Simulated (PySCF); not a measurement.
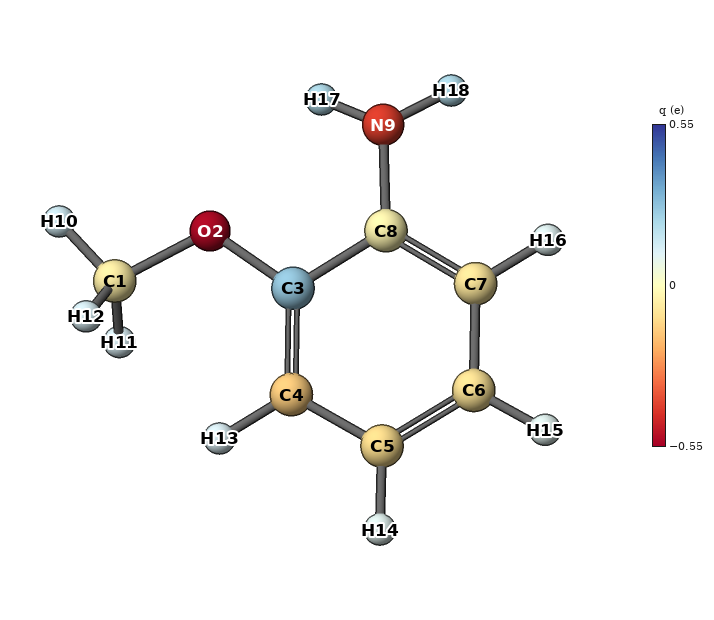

Atoms are coloured by their Mulliken charges. The geometry was computed by an optimisation with PBE0-D3(BJ)/def2-SVP. No frequency run is at hand to confirm it as a minimum. Level of theory: PBE0/pcSseg-1 in chloroform (IEF-PCM) (PySCF 2.14.0).

List the Mulliken charges.

| atom | value (e) |
| --- | --- |
| C1 | −0.05 |
| O2 | −0.52 |
| C3 | 0.26 |
| C4 | −0.15 |
| C5 | −0.11 |
| C6 | −0.09 |
| C7 | −0.08 |
| C8 | −0.03 |
| N9 | −0.41 |
| H10 | 0.14 |
| H11 | 0.12 |
| H12 | 0.12 |
| H13 | 0.11 |
| H14 | 0.10 |
| H15 | 0.10 |
| H16 | 0.10 |
| H17 | 0.20 |
| H18 | 0.20 |

Mulliken values depend strongly on the basis set and can even reverse the polarity of a bond.

Cost: the PBE0/pcSseg-1 NMR shielding run behind this (18 atoms in its input) needed 68 s on one thread (processor not recorded).
